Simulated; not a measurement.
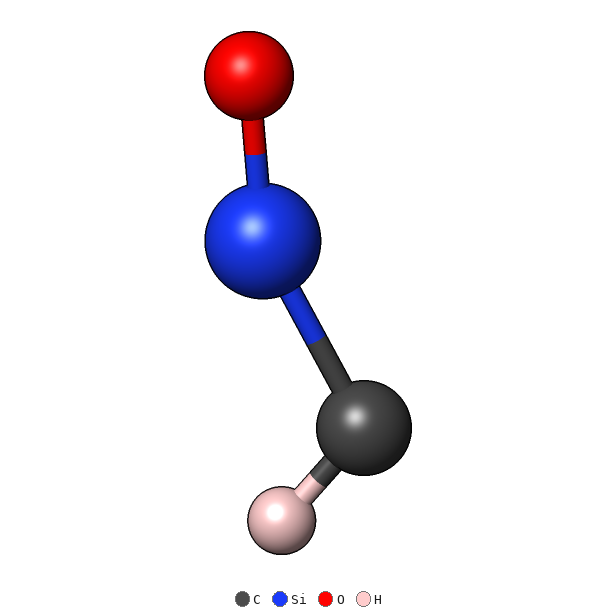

Figure made from data computed with an electronic-structure code.

The picture shows a molecular structure as a ball-and-stick model. Every bond is drawn as one stick, whatever its order.

State: charge +1, singlet.

Describe the molecule.

It has 4 atoms: 1 carbon, 1 hydrogen, 1 oxygen and 1 silicon (CHOSi⁺). All atoms lie on one plane. Coordination: 1 C bent; 1 Si bent.

Run time: the PBE0-D4/def2-TZVP run behind this (4 atoms in its input) took 9.5 s of wall time on 2 threads of AMD EPYC 7B13. The host was shared, and the program was a development build.
